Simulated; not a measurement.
Single-point calculation, with input and output: Bi

System: Bi (R-3m, 2 atoms in the cell).
Method: DFT, r2SCAN, plane waves, PAW, no spin polarisation.

The structure was built on a prototype by a generator; it need not be a known phase. Figures and captions count atoms from 1; the log counts them from 0 in places.

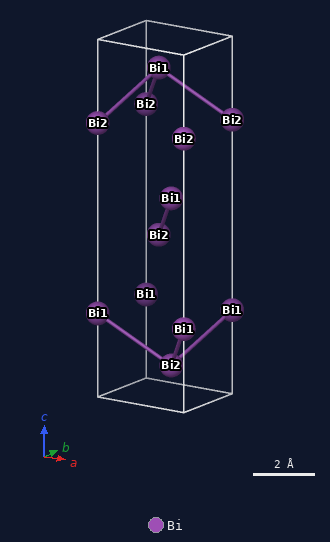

The input geometry (ball-and-stick view of the cell 3 times as large as that of the calculation, set on its symmetry axes, seen slightly off an axis; atoms are numbered from 1 in the order of the input). An atom can appear more than once, as a periodic image.

## The input
```yaml
crystal:
  lattice:
    - [2.26047327016, 1.305084851023, 3.9982810748]
    - [-2.26047327016, 1.305084851023, 3.9982810748]
    - [0.0, -2.610169702046, 3.9982810748]
  atoms:
    - { symbol: Bi, position: [0.2336737674, 0.2336737674, 0.2336737674] }
    - { symbol: Bi, position: [0.7663262326, 0.7663262326, 0.7663262326] }
basis:
  ecutwfc: 500
  ecutrho_ratio: 4
kpoints:
  mp_grid: { grid: [10, 10, 10], shift: [0.5, 0.5, 0.5] }
hamiltonian:
  xc: r2scan
scf:
  occupations: { method: gaussian, width: 0.05 }
output:
  forces: true
  stress: true
```

Hardware: 4 threads of Arm Neoverse V2, 24 GiB of memory available, shared host.

Run as:
```bash
dft run input.yaml --threads 4 --pin off --max-ram 9216MiB --backend cpu --events-out ev --progress --plain --runs-dir out
```

## Log
```
Engine: dft, aarch64-unknown-linux-gnu
Pseudopotentials: kind: paw
Pseudopotential: Bi, paw, valence charge 15, recommended cutoff 500 eV (meta_gga), Bi.paw
Functional definition: r2SCAN
  parameter k0 = 0.174
  parameter k1 = 0.065
  parameter a1 = 4.9479
  exchange = r2scan_x(k0 = k0, k1 = k1, a1 = a1)
  correlation = r2scan_c
Crystal: 2 atoms, lattice volume = 70.772 Å³
Basis set: ecut = 500 eV, 1797 PW (Γ), exchange–correlation on 144×144×144 points (64 copies of the dense FFT grid, shifted against one another)
Bands: 19, of which v1, the nominal top of the filled ones, is band 15 counted from 1 (14 counted from 0)
Symmetry: 12 space group operations
Space group: R-3m (ITA 166), of the structure as read, at distance tolerance 4.1e-5 Å
k-points: 110 of 1000
Non-local potential: Bi, projectors of the file, l = 0: 2, l = 1: 2, l = 2: 2, l = 3: 2
PAW form: soft (Blöchl's): semilocal exchange-correlation on the pseudo side does not see the compensation charge
PAW frozen core: Bi, regenerated for the run's functional (the file was generated under x = pbe(κ = 0.804, μ = 0.2195149727645171), c = pbe(β = 0.06672455060314922))
PAW one-centre angular grid: Bi, 590 points (default); XC on 160 Gauss nodes
Initial density: superposition of atomic densities (neutral atoms: chi_scale 0, normalization atom), corrected by the library's trained network
Initial wavefunctions: pseudopotential atomic-orbital guess
Functional: x = r2scan, c = r2scan; τ floored in thin density (d = 2e-4 eV/Å³)
SCF iter   1: F=—  HF=-24822.099145 eV  |F-HF|=—  |Δ(HF+E_count)|=         —  Δρ=3.42e-3  dr2=5.79e-3  dr2_τ=1.66e-3  ethr=1.77e-3  ⟨swp⟩=6.4  Hψ=10206  notcnv=0
preconditioner: auto → Kerker (q_TF=auto, 2.365 Å⁻¹)  [metal: Δε(μ)=0.047 eV  Ē_g=21.194 eV  σ=0.050 eV  W_gap=0.48  n_scr=14 (ndim 8)  ℏωp=24.2 eV  f_vac=0.004  D(μ)=0.32/eV (n_scr^D=0)]
SCF iter   2: F=—  HF=-24822.107466 eV  |F-HF|=—  |Δ(HF+E_count)|=   8.32e-3  Δρ=2.12e-3  dr2=2.20e-3  dr2_τ=8.19e-5  ethr=1.93e-5  ⟨swp⟩=2.9  Hψ=5426  notcnv=0
SCF iter   3: F=—  HF=-24822.108787 eV  |F-HF|=—  |Δ(HF+E_count)|=   1.32e-3  Δρ=4.38e-4  dr2=1.57e-4  dr2_τ=3.88e-6  ethr=7.34e-6  ⟨swp⟩=2.0  Hψ=3371  notcnv=0
SCF iter   4: F=—  HF=-24822.108867 eV  |F-HF|=—  |Δ(HF+E_count)|=   7.99e-5  Δρ=1.39e-4  dr2=2.34e-5  dr2_τ=3.31e-7  ethr=5.24e-7  ⟨swp⟩=2.0  Hψ=2641  notcnv=0
SCF iter   5: F=—  HF=-24822.108891 eV  |F-HF|=—  |Δ(HF+E_count)|=   2.40e-5  Δρ=3.38e-5  dr2=1.96e-6  dr2_τ=1.77e-8  ethr=7.81e-8  ⟨swp⟩=2.0  Hψ=2641  notcnv=0
SCF iter   6: F=-24822.108891 eV  HF=-24822.108891 eV  |F-HF|=3.72e-8  |Δ(HF+E_count)|=   3.42e-7  Δρ=1.15e-5  dr2=9.40e-8  dr2_τ=4.88e-9  ethr=3.33e-10  ⟨swp⟩=4.0  Hψ=10118  notcnv=0
SCF 1 converged in 6 iterations: F = -24822.108891 eV  dr2 = 9.40e-8
  greatest PAW one-centre occupation: 0.986 electrons in one spin orbital (limit 2), on the Bi atom at site 1 (counted from 0), in its partial waves of l = 2
SCF converged after 6 iterations
Free energy (F): -24822.108891 eV
Harris-Foulkes:  -24822.108891 eV  (|F-HF|=3.72e-8)
Internal energy: -24822.108508 eV  (E = F + TS)
E sigma→0 (E₀):  -24822.108700 eV
Entropy (-TS):   -0.000383 eV (-0.191 meV/atom)
Fermi energy:    9.515322 eV
--- Per-component energies (eV) ---
  E_band       = -240.672474
  E_kinetic    = 602.823157
  E_local      = -3128.445966  (includes V_loc(G=0)·N_el)
  E_nonlocal   = 1121.614458
  E_hartree    = 1022.914022
  E_xc         = -280.919327
  E_vxc        = -312.006864  (∫ρ·V_xc dr)
  E_paw        = -21377.887360  (= ΣΔE_a)
  E_vpaw       = -592.181633  (= ΣTr[D̂ρ^β])
  E_aug_tail   = -0.000557  (compensation charges beyond the density's cutoff)
  E_vtau       = 21.702040  (kinetic-family band-sum trace: ∫τ·v_τ [+ j·A + Jᵃ·Aᵃ] dr)
  E_ewald      = -2783.958030
  E_core_change = 1.751094  (= ΣΔE_core)
  E_smearing   = -0.000383  (= −TS)
  E_closure    = -0.000000  (closes the sum)
  Σ components = -24822.108891   (vs F -24822.108891, Δ=0.00e0)
--- Forces (eV/Å), atoms counted from 1 ---
  atom   1  Bi     0.00000000     0.00000000    -0.00474611
  atom   2  Bi    -0.00000000    -0.00000000     0.00474611
  max |Σ_I F_I| component: 6.94e-18 eV/Å
--- Stress (GPa, compression-positive) ---
        0.994559       0.000000      -0.000000
        0.000000       0.994559      -0.000000
       -0.000000      -0.000000       1.062523
  P = ⅓ Tr σ = 1.0172 GPa (10.172 kbar)
```

## Results in brief

| quantity | value |
| --- | --- |
| outcome | converged |
| space group (tolerance 0.01 Å) | R-3m (166) |
| electrons treated | 30 |
| free energy | −24822.1089 eV |
| Fermi energy | 9.515 eV |
| pressure | 1.02 GPa |
| largest force (length of the vector) | 0.005 eV/Å |
| wall time | 4.5 s (CPU time 17 s) |
| peak memory | 0.65 GiB |

## Notes

Settings chosen away from the usual ones: kpoints.mp_grid.shift = [0.5, 0.5, 0.5]. Spin–orbit coupling is left out, which matters for Bi.
